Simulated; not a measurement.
**Molecular dynamics of SiH4O (part 1 of 4)**

- system: SiH4O
- method: RKS PBE0-D4/6-31G

It belongs to a series of runs on one base structure; here: dynamics from the start.

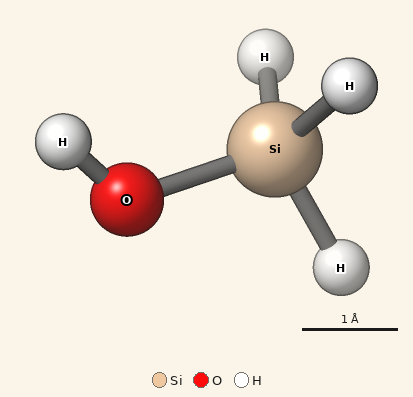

Fig. 1: The starting structure (ball-and-stick view, seen at a tilt).

### Input file
```yaml
crystal:
  periodic: [false, false, false]
  atoms:
    - { symbol: Si, position_ang: [-0.028113, -0.02388, -0.035678] }
    - { symbol: O, position_ang: [-0.029937, -0.108941, 1.691639] }
    - { symbol: H, position_ang: [-0.844199, -0.152851, 2.211665] }
    - { symbol: H, position_ang: [1.415482, 0.019965, -0.419552] }
    - { symbol: H, position_ang: [-0.731804, 1.209799, -0.545094] }
    - { symbol: H, position_ang: [-0.689529, -1.225492, -0.664481] }
basis:
  gaussian: { orbitals: "6-31G" }
hamiltonian:
  xc: pbe0
  dispersion: d4
md:
  timestep: 1.0
  n_steps: 250
  ensemble: nvt_langevin
  temperature: 300.0
  initial_velocities: maxwell_boltzmann
  seed: 607403
  friction: 0.02
```

Run on 1 thread of Arm Neoverse V2, 24 GiB of memory available, shared host.

Run as:
```bash
dft run input.yaml --threads 1 --pin off --max-ram 2048MiB --backend cpu --events-out ev --progress --plain --runs-dir out
```

### Log
```
Engine: dft, aarch64-unknown-linux-gnu
Functional definition: PBE0
  parameter a = 0.25
  parameter kappa = 0.804
  parameter beta = 0.06672455060314922
  exchange = (1 - a)*pbe_x(kappa = kappa, mu = beta*pi^2/3) + a*exact_x
  correlation = pbe_c(beta = beta)
375 factors; integrals over basis functions are off by at most 1.7e-4 eV
mean field evaluation 1: about -9978.6610 eV, gradient 4.5e1 eV
mean field evaluation 2: about -9969.7794 eV, gradient 8.1e1 eV
mean field evaluation 4: about -9982.2727 eV, gradient 4.5e-1 eV
mean field evaluation 8: about -9982.2709 eV, gradient 7.9e-3 eV
mean field -9982.27087080 eV, -366.8416882755 hartree, gradient 6.2e-6 eV, S^2 0.000000; 0 other end points of the search recorded, 0 dependent functions left out
the calculation of the forces begins
reference -9982.27089331 eV, -366.8416891029 hartree; 13, 13 occupied and 17, 17 virtual orbitals, 375 factors
md step     0: t =     0.00 fs  T =   250.0 K  F+E_penalty+E_count = -9982.32347420 eV  E_kin = 0.193890 eV  (22 SCF iters)
these checks for a lower state are left out or cut short: starts, cluster_reference, orbital_swaps, neighbouring_geometries, increment
375 factors; integrals over basis functions are off by at most 1.7e-4 eV
mean field evaluation 16: about -9982.2670 eV, gradient 3.8e-3 eV
mean field -9982.26436641 eV, -366.8414492437 hartree, gradient 1.2e-5 eV, S^2 0.000000; 0 other end points of the search recorded, 0 dependent functions left out
the calculation of the forces begins
reference -9982.26438893 eV, -366.8414500714 hartree; 13, 13 occupied and 17, 17 virtual orbitals, 375 factors
md step     1: t =     1.00 fs  T =   305.4 K  F+E_penalty+E_count = -9982.31697760 eV  E_kin = 0.236862 eV  (24 SCF iters, 3 dispersion substeps)
[... from here on the SCF iterations and repeated set-up lines of each step are left out, up to the last step ...]
md step     2: t =     2.00 fs  T =   274.7 K  F+E_penalty+E_count = -9982.29437166 eV  E_kin = 0.213041 eV  (24 SCF iters, 3 dispersion substeps)
md step     3: t =     3.00 fs  T =   208.1 K  F+E_penalty+E_count = -9982.26292820 eV  E_kin = 0.161362 eV  (24 SCF iters, 3 dispersion substeps)
md step     4: t =     4.00 fs  T =   170.3 K  F+E_penalty+E_count = -9982.23571378 eV  E_kin = 0.132090 eV  (25 SCF iters, 3 dispersion substeps)
md step     5: t =     5.00 fs  T =   179.6 K  F+E_penalty+E_count = -9982.21796004 eV  E_kin = 0.139258 eV  (25 SCF iters, 3 dispersion substeps)
md step     6: t =     6.00 fs  T =   176.7 K  F+E_penalty+E_count = -9982.21457190 eV  E_kin = 0.137075 eV  (24 SCF iters, 3 dispersion substeps)
md step     7: t =     7.00 fs  T =   205.0 K  F+E_penalty+E_count = -9982.21880576 eV  E_kin = 0.158955 eV  (24 SCF iters, 3 dispersion substeps)
md step     8: t =     8.00 fs  T =   217.8 K  F+E_penalty+E_count = -9982.22227503 eV  E_kin = 0.168931 eV  (24 SCF iters, 3 dispersion substeps)
md step     9: t =     9.00 fs  T =   197.2 K  F+E_penalty+E_count = -9982.22020490 eV  E_kin = 0.152953 eV  (25 SCF iters, 3 dispersion substeps)
md step    10: t =    10.00 fs  T =   145.1 K  F+E_penalty+E_count = -9982.21242416 eV  E_kin = 0.112528 eV  (24 SCF iters, 3 dispersion substeps)
md step    11: t =    11.00 fs  T =   137.1 K  F+E_penalty+E_count = -9982.20056418 eV  E_kin = 0.106325 eV  (25 SCF iters, 3 dispersion substeps)
md step    12: t =    12.00 fs  T =   135.7 K  F+E_penalty+E_count = -9982.18609027 eV  E_kin = 0.105214 eV  (24 SCF iters, 3 dispersion substeps)
md step    13: t =    13.00 fs  T =   133.1 K  F+E_penalty+E_count = -9982.18152958 eV  E_kin = 0.103206 eV  (24 SCF iters, 3 dispersion substeps)
md step    14: t =    14.00 fs  T =   137.6 K  F+E_penalty+E_count = -9982.19956833 eV  E_kin = 0.106735 eV  (24 SCF iters, 3 dispersion substeps)
md step    15: t =    15.00 fs  T =   143.5 K  F+E_penalty+E_count = -9982.22282471 eV  E_kin = 0.111297 eV  (24 SCF iters, 3 dispersion substeps)
md step    16: t =    16.00 fs  T =   122.8 K  F+E_penalty+E_count = -9982.23047014 eV  E_kin = 0.095230 eV  (24 SCF iters, 3 dispersion substeps)
md step    17: t =    17.00 fs  T =   135.5 K  F+E_penalty+E_count = -9982.22605767 eV  E_kin = 0.105083 eV  (25 SCF iters, 3 dispersion substeps)
md step    18: t =    18.00 fs  T =   148.8 K  F+E_penalty+E_count = -9982.22352945 eV  E_kin = 0.115369 eV  (21 SCF iters, 3 dispersion substeps)
md step    19: t =    19.00 fs  T =   107.0 K  F+E_penalty+E_count = -9982.22216747 eV  E_kin = 0.082955 eV  (25 SCF iters, 3 dispersion substeps)
md step    20: t =    20.00 fs  T =   112.1 K  F+E_penalty+E_count = -9982.21837370 eV  E_kin = 0.086972 eV  (25 SCF iters, 3 dispersion substeps)
md step    21: t =    21.00 fs  T =   110.9 K  F+E_penalty+E_count = -9982.22568200 eV  E_kin = 0.086004 eV  (24 SCF iters, 3 dispersion substeps)
md step    22: t =    22.00 fs  T =   115.7 K  F+E_penalty+E_count = -9982.24742745 eV  E_kin = 0.089733 eV  (25 SCF iters, 3 dispersion substeps)
md step    23: t =    23.00 fs  T =   149.1 K  F+E_penalty+E_count = -9982.27116972 eV  E_kin = 0.115641 eV  (23 SCF iters, 3 dispersion substeps)
md step    24: t =    24.00 fs  T =   135.5 K  F+E_penalty+E_count = -9982.27603191 eV  E_kin = 0.105050 eV  (24 SCF iters, 3 dispersion substeps)
md step    25: t =    25.00 fs  T =   154.4 K  F+E_penalty+E_count = -9982.26463492 eV  E_kin = 0.119752 eV  (25 SCF iters, 3 dispersion substeps)
md step    26: t =    26.00 fs  T =   146.0 K  F+E_penalty+E_count = -9982.25894934 eV  E_kin = 0.113239 eV  (25 SCF iters, 3 dispersion substeps)
md step    27: t =    27.00 fs  T =   152.7 K  F+E_penalty+E_count = -9982.25537123 eV  E_kin = 0.118450 eV  (25 SCF iters, 3 dispersion substeps)
md step    28: t =    28.00 fs  T =   150.4 K  F+E_penalty+E_count = -9982.23907428 eV  E_kin = 0.116629 eV  (23 SCF iters, 3 dispersion substeps)
md step    29: t =    29.00 fs  T =   128.7 K  F+E_penalty+E_count = -9982.22228201 eV  E_kin = 0.099786 eV  (24 SCF iters, 3 dispersion substeps)
md step    30: t =    30.00 fs  T =   171.8 K  F+E_penalty+E_count = -9982.23054306 eV  E_kin = 0.133203 eV  (24 SCF iters, 3 dispersion substeps)
md step    31: t =    31.00 fs  T =   174.4 K  F+E_penalty+E_count = -9982.25600876 eV  E_kin = 0.135285 eV  (24 SCF iters, 3 dispersion substeps)
md step    32: t =    32.00 fs  T =   196.1 K  F+E_penalty+E_count = -9982.26996409 eV  E_kin = 0.152116 eV  (24 SCF iters, 3 dispersion substeps)
md step    33: t =    33.00 fs  T =   187.5 K  F+E_penalty+E_count = -9982.24482790 eV  E_kin = 0.145417 eV  (23 SCF iters, 3 dispersion substeps)
md step    34: t =    34.00 fs  T =   122.0 K  F+E_penalty+E_count = -9982.20240876 eV  E_kin = 0.094581 eV  (24 SCF iters, 3 dispersion substeps)
md step    35: t =    35.00 fs  T =    96.6 K  F+E_penalty+E_count = -9982.18249827 eV  E_kin = 0.074911 eV  (24 SCF iters, 3 dispersion substeps)
md step    36: t =    36.00 fs  T =    75.0 K  F+E_penalty+E_count = -9982.17152552 eV  E_kin = 0.058145 eV  (22 SCF iters, 3 dispersion substeps)
md step    37: t =    37.00 fs  T =    56.3 K  F+E_penalty+E_count = -9982.16044180 eV  E_kin = 0.043644 eV  (23 SCF iters, 3 dispersion substeps)
md step    38: t =    38.00 fs  T =   104.4 K  F+E_penalty+E_count = -9982.17671277 eV  E_kin = 0.080933 eV  (24 SCF iters, 3 dispersion substeps)
md step    39: t =    39.00 fs  T =   190.9 K  F+E_penalty+E_count = -9982.22201927 eV  E_kin = 0.148064 eV  (24 SCF iters, 3 dispersion substeps)
md step    40: t =    40.00 fs  T =   203.4 K  F+E_penalty+E_count = -9982.25334006 eV  E_kin = 0.157739 eV  (23 SCF iters, 3 dispersion substeps)
md step    41: t =    41.00 fs  T =   194.0 K  F+E_penalty+E_count = -9982.25333468 eV  E_kin = 0.150483 eV  (24 SCF iters, 3 dispersion substeps)
md step    42: t =    42.00 fs  T =   171.5 K  F+E_penalty+E_count = -9982.24222479 eV  E_kin = 0.133003 eV  (25 SCF iters, 3 dispersion substeps)
md step    43: t =    43.00 fs  T =   182.9 K  F+E_penalty+E_count = -9982.23203432 eV  E_kin = 0.141878 eV  (24 SCF iters, 3 dispersion substeps)
md step    44: t =    44.00 fs  T =   203.4 K  F+E_penalty+E_count = -9982.23219532 eV  E_kin = 0.157763 eV  (24 SCF iters, 3 dispersion substeps)
md step    45: t =    45.00 fs  T =   219.4 K  F+E_penalty+E_count = -9982.24256285 eV  E_kin = 0.170122 eV  (23 SCF iters, 3 dispersion substeps)
md step    46: t =    46.00 fs  T =   259.4 K  F+E_penalty+E_count = -9982.25751745 eV  E_kin = 0.201181 eV  (25 SCF iters, 3 dispersion substeps)
md step    47: t =    47.00 fs  T =   256.1 K  F+E_penalty+E_count = -9982.26843323 eV  E_kin = 0.198599 eV  (24 SCF iters, 3 dispersion substeps)
md step    48: t =    48.00 fs  T =   282.4 K  F+E_penalty+E_count = -9982.27041633 eV  E_kin = 0.218982 eV  (24 SCF iters, 3 dispersion substeps)
md step    49: t =    49.00 fs  T =   308.0 K  F+E_penalty+E_count = -9982.25739341 eV  E_kin = 0.238886 eV  (25 SCF iters, 3 dispersion substeps)
md step    50: t =    50.00 fs  T =   258.2 K  F+E_penalty+E_count = -9982.22959622 eV  E_kin = 0.200224 eV  (25 SCF iters, 3 dispersion substeps)
md step    51: t =    51.00 fs  T =   213.9 K  F+E_penalty+E_count = -9982.19513690 eV  E_kin = 0.165924 eV  (25 SCF iters, 3 dispersion substeps)
md step    52: t =    52.00 fs  T =   177.2 K  F+E_penalty+E_count = -9982.15979954 eV  E_kin = 0.137454 eV  (24 SCF iters, 3 dispersion substeps)
md step    53: t =    53.00 fs  T =   162.4 K  F+E_penalty+E_count = -9982.13719160 eV  E_kin = 0.125929 eV  (24 SCF iters, 3 dispersion substeps)
md step    54: t =    54.00 fs  T =   165.1 K  F+E_penalty+E_count = -9982.13428752 eV  E_kin = 0.128079 eV  (25 SCF iters, 3 dispersion substeps)
md step    55: t =    55.00 fs  T =   187.6 K  F+E_penalty+E_count = -9982.14408030 eV  E_kin = 0.145521 eV  (22 SCF iters, 3 dispersion substeps)
md step    56: t =    56.00 fs  T =   203.2 K  F+E_penalty+E_count = -9982.15717423 eV  E_kin = 0.157616 eV  (25 SCF iters, 3 dispersion substeps)
md step    57: t =    57.00 fs  T =   162.3 K  F+E_penalty+E_count = -9982.16808049 eV  E_kin = 0.125885 eV  (25 SCF iters, 3 dispersion substeps)
md step    58: t =    58.00 fs  T =   155.0 K  F+E_penalty+E_count = -9982.17790324 eV  E_kin = 0.120207 eV  (25 SCF iters, 3 dispersion substeps)
md step    59: t =    59.00 fs  T =   183.2 K  F+E_penalty+E_count = -9982.18337317 eV  E_kin = 0.142067 eV  (25 SCF iters, 3 dispersion substeps)
md step    60: t =    60.00 fs  T =   190.4 K  F+E_penalty+E_count = -9982.17931991 eV  E_kin = 0.147648 eV  (24 SCF iters, 3 dispersion substeps)
md step    61: t =    61.00 fs  T =   227.6 K  F+E_penalty+E_count = -9982.18098929 eV  E_kin = 0.176482 eV  (24 SCF iters, 3 dispersion substeps)
md step    62: t =    62.00 fs  T =   261.6 K  F+E_penalty+E_count = -9982.19059754 eV  E_kin = 0.202870 eV  (23 SCF iters, 3 dispersion substeps)
md step    63: t =    63.00 fs  T =   315.7 K  F+E_penalty+E_count = -9982.20933043 eV  E_kin = 0.244806 eV  (23 SCF iters, 3 dispersion substeps)
md step    64: t =    64.00 fs  T =   388.2 K  F+E_penalty+E_count = -9982.23925265 eV  E_kin = 0.301091 eV  (24 SCF iters, 3 dispersion substeps)
md step    65: t =    65.00 fs  T =   372.1 K  F+E_penalty+E_count = -9982.26767983 eV  E_kin = 0.288565 eV  (25 SCF iters, 3 dispersion substeps)
md step    66: t =    66.00 fs  T =   404.8 K  F+E_penalty+E_count = -9982.28164452 eV  E_kin = 0.313926 eV  (24 SCF iters, 3 dispersion substeps)
md step    67: t =    67.00 fs  T =   369.6 K  F+E_penalty+E_count = -9982.27645351 eV  E_kin = 0.286649 eV  (25 SCF iters, 3 dispersion substeps)
md step    68: t =    68.00 fs  T =   353.2 K  F+E_penalty+E_count = -9982.25659055 eV  E_kin = 0.273948 eV  (24 SCF iters, 3 dispersion substeps)
md step    69: t =    69.00 fs  T =   313.7 K  F+E_penalty+E_count = -9982.22802500 eV  E_kin = 0.243311 eV  (23 SCF iters, 3 dispersion substeps)
md step    70: t =    70.00 fs  T =   279.2 K  F+E_penalty+E_count = -9982.19755700 eV  E_kin = 0.216499 eV  (24 SCF iters, 3 dispersion substeps)
md step    71: t =    71.00 fs  T =   227.2 K  F+E_penalty+E_count = -9982.17725952 eV  E_kin = 0.176228 eV  (25 SCF iters, 3 dispersion substeps)
md step    72: t =    72.00 fs  T =   246.3 K  F+E_penalty+E_count = -9982.16685475 eV  E_kin = 0.190996 eV  (25 SCF iters, 3 dispersion substeps)
md step    73: t =    73.00 fs  T =   220.6 K  F+E_penalty+E_count = -9982.15823983 eV  E_kin = 0.171073 eV  (24 SCF iters, 3 dispersion substeps)
md step    74: t =    74.00 fs  T =   213.0 K  F+E_penalty+E_count = -9982.15595877 eV  E_kin = 0.165194 eV  (22 SCF iters, 3 dispersion substeps)
md step    75: t =    75.00 fs  T =   225.6 K  F+E_penalty+E_count = -9982.15591578 eV  E_kin = 0.174940 eV  (24 SCF iters, 3 dispersion substeps)
md step    76: t =    76.00 fs  T =   222.7 K  F+E_penalty+E_count = -9982.15425809 eV  E_kin = 0.172681 eV  (25 SCF iters, 3 dispersion substeps)
md step    77: t =    77.00 fs  T =   184.7 K  F+E_penalty+E_count = -9982.14779018 eV  E_kin = 0.143253 eV  (23 SCF iters, 3 dispersion substeps)
md step    78: t =    78.00 fs  T =   188.5 K  F+E_penalty+E_count = -9982.14080374 eV  E_kin = 0.146219 eV  (23 SCF iters, 3 dispersion substeps)
md step    79: t =    79.00 fs  T =   182.3 K  F+E_penalty+E_count = -9982.14954000 eV  E_kin = 0.141372 eV  (20 SCF iters, 3 dispersion substeps)
md step    80: t =    80.00 fs  T =   223.9 K  F+E_penalty+E_count = -9982.17665207 eV  E_kin = 0.173652 eV  (24 SCF iters, 3 dispersion substeps)
md step    81: t =    81.00 fs  T =   243.8 K  F+E_penalty+E_count = -9982.20441721 eV  E_kin = 0.189090 eV  (24 SCF iters, 3 dispersion substeps)
md step    82: t =    82.00 fs  T =   244.6 K  F+E_penalty+E_count = -9982.21924273 eV  E_kin = 0.189692 eV  (24 SCF iters, 3 dispersion substeps)
md step    83: t =    83.00 fs  T =   289.9 K  F+E_penalty+E_count = -9982.22308874 eV  E_kin = 0.224845 eV  (24 SCF iters, 3 dispersion substeps)
md step    84: t =    84.00 fs  T =   230.3 K  F+E_penalty+E_count = -9982.21602860 eV  E_kin = 0.178618 eV  (25 SCF iters, 3 dispersion substeps)
md step    85: t =    85.00 fs  T =   242.2 K  F+E_penalty+E_count = -9982.20555745 eV  E_kin = 0.187863 eV  (24 SCF iters, 3 dispersion substeps)
md step    86: t =    86.00 fs  T =   244.8 K  F+E_penalty+E_count = -9982.20308575 eV  E_kin = 0.189828 eV  (25 SCF iters, 3 dispersion substeps)
md step    87: t =    87.00 fs  T =   259.0 K  F+E_penalty+E_count = -9982.21934908 eV  E_kin = 0.200901 eV  (24 SCF iters, 3 dispersion substeps)
md step    88: t =    88.00 fs  T =   296.6 K  F+E_penalty+E_count = -9982.24429423 eV  E_kin = 0.230043 eV  (25 SCF iters, 3 dispersion substeps)
md step    89: t =    89.00 fs  T =   341.9 K  F+E_penalty+E_count = -9982.26219795 eV  E_kin = 0.265141 eV  (24 SCF iters, 3 dispersion substeps)
md step    90: t =    90.00 fs  T =   336.1 K  F+E_penalty+E_count = -9982.27411740 eV  E_kin = 0.260655 eV  (24 SCF iters, 3 dispersion substeps)
md step    91: t =    91.00 fs  T =   317.2 K  F+E_penalty+E_count = -9982.28044264 eV  E_kin = 0.245979 eV  (25 SCF iters, 3 dispersion substeps)
md step    92: t =    92.00 fs  T =   296.0 K  F+E_penalty+E_count = -9982.27091748 eV  E_kin = 0.229591 eV  (24 SCF iters, 3 dispersion substeps)
md step    93: t =    93.00 fs  T =   258.3 K  F+E_penalty+E_count = -9982.24892707 eV  E_kin = 0.200347 eV  (21 SCF iters, 3 dispersion substeps)
md step    94: t =    94.00 fs  T =   235.6 K  F+E_penalty+E_count = -9982.23203463 eV  E_kin = 0.182695 eV  (25 SCF iters, 3 dispersion substeps)
md step    95: t =    95.00 fs  T =   244.6 K  F+E_penalty+E_count = -9982.23328978 eV  E_kin = 0.189716 eV  (24 SCF iters, 3 dispersion substeps)
md step    96: t =    96.00 fs  T =   278.1 K  F+E_penalty+E_count = -9982.25260193 eV  E_kin = 0.215683 eV  (24 SCF iters, 3 dispersion substeps)
md step    97: t =    97.00 fs  T =   288.5 K  F+E_penalty+E_count = -9982.26077423 eV  E_kin = 0.223772 eV  (24 SCF iters, 3 dispersion substeps)
md step    98: t =    98.00 fs  T =   263.0 K  F+E_penalty+E_count = -9982.25045215 eV  E_kin = 0.203949 eV  (25 SCF iters, 3 dispersion substeps)
md step    99: t =    99.00 fs  T =   228.7 K  F+E_penalty+E_count = -9982.25129189 eV  E_kin = 0.177377 eV  (24 SCF iters, 3 dispersion substeps)
md step   100: t =   100.00 fs  T =   233.1 K  F+E_penalty+E_count = -9982.24799808 eV  E_kin = 0.180794 eV  (24 SCF iters, 3 dispersion substeps)
md step   101: t =   101.00 fs  T =   221.2 K  F+E_penalty+E_count = -9982.21701785 eV  E_kin = 0.171532 eV  (23 SCF iters, 3 dispersion substeps)
md step   102: t =   102.00 fs  T =   212.1 K  F+E_penalty+E_count = -9982.17974738 eV  E_kin = 0.164531 eV  (25 SCF iters, 3 dispersion substeps)
md step   103: t =   103.00 fs  T =   206.9 K  F+E_penalty+E_count = -9982.17158357 eV  E_kin = 0.160481 eV  (20 SCF iters, 3 dispersion substeps)
md step   104: t =   104.00 fs  T =   238.1 K  F+E_penalty+E_count = -9982.19602933 eV  E_kin = 0.184683 eV  (24 SCF iters, 3 dispersion substeps)
md step   105: t =   105.00 fs  T =   265.8 K  F+E_penalty+E_count = -9982.21644279 eV  E_kin = 0.206132 eV  (23 SCF iters, 3 dispersion substeps)
md step   106: t =   106.00 fs  T =   270.6 K  F+E_penalty+E_count = -9982.20799456 eV  E_kin = 0.209861 eV  (23 SCF iters, 3 dispersion substeps)
md step   107: t =   107.00 fs  T =   251.9 K  F+E_penalty+E_count = -9982.21560024 eV  E_kin = 0.195372 eV  (24 SCF iters, 3 dispersion substeps)
md step   108: t =   108.00 fs  T =   271.8 K  F+E_penalty+E_count = -9982.23878529 eV  E_kin = 0.210826 eV  (23 SCF iters, 3 dispersion substeps)
md step   109: t =   109.00 fs  T =   267.2 K  F+E_penalty+E_count = -9982.22886176 eV  E_kin = 0.207245 eV  (23 SCF iters, 3 dispersion substeps)
md step   110: t =   110.00 fs  T =   236.2 K  F+E_penalty+E_count = -9982.20035516 eV  E_kin = 0.183154 eV  (24 SCF iters, 3 dispersion substeps)
md step   111: t =   111.00 fs  T =   256.4 K  F+E_penalty+E_count = -9982.19128888 eV  E_kin = 0.198880 eV  (22 SCF iters, 3 dispersion substeps)
md step   112: t =   112.00 fs  T =   292.7 K  F+E_penalty+E_count = -9982.22832054 eV  E_kin = 0.226987 eV  (24 SCF iters, 3 dispersion substeps)
md step   113: t =   113.00 fs  T =   361.0 K  F+E_penalty+E_count = -9982.27485996 eV  E_kin = 0.280014 eV  (23 SCF iters, 3 dispersion substeps)
md step   114: t =   114.00 fs  T =   310.9 K  F+E_penalty+E_count = -9982.27779818 eV  E_kin = 0.241133 eV  (23 SCF iters, 3 dispersion substeps)
md step   115: t =   115.00 fs  T =   291.9 K  F+E_penalty+E_count = -9982.25864438 eV  E_kin = 0.226361 eV  (23 SCF iters, 3 dispersion substeps)
md step   116: t =   116.00 fs  T =   282.3 K  F+E_penalty+E_count = -9982.25793161 eV  E_kin = 0.218903 eV  (25 SCF iters, 3 dispersion substeps)
md step   117: t =   117.00 fs  T =   325.9 K  F+E_penalty+E_count = -9982.25926887 eV  E_kin = 0.252790 eV  (24 SCF iters, 3 dispersion substeps)
md step   118: t =   118.00 fs  T =   309.2 K  F+E_penalty+E_count = -9982.23566324 eV  E_kin = 0.239839 eV  (23 SCF iters, 3 dispersion substeps)
md step   119: t =   119.00 fs  T =   300.3 K  F+E_penalty+E_count = -9982.21037519 eV  E_kin = 0.232877 eV  (24 SCF iters, 3 dispersion substeps)
md step   120: t =   120.00 fs  T =   315.8 K  F+E_penalty+E_count = -9982.21374633 eV  E_kin = 0.244914 eV  (24 SCF iters, 3 dispersion substeps)
md step   121: t =   121.00 fs  T =   297.4 K  F+E_penalty+E_count = -9982.23566710 eV  E_kin = 0.230670 eV  (23 SCF iters, 3 dispersion substeps)
md step   122: t =   122.00 fs  T =   264.3 K  F+E_penalty+E_count = -9982.23306089 eV  E_kin = 0.204973 eV  (23 SCF iters, 3 dispersion substeps)
md step   123: t =   123.00 fs  T =   225.4 K  F+E_penalty+E_count = -9982.19503880 eV  E_kin = 0.174825 eV  (23 SCF iters, 3 dispersion substeps)
```

The PBE0-D4/6-31G dynamics run behind this (6 atoms in its input) took 2.7 min of wall time on one thread of Arm Neoverse V2. The machine was shared, so the time is rough. The program was a development build.
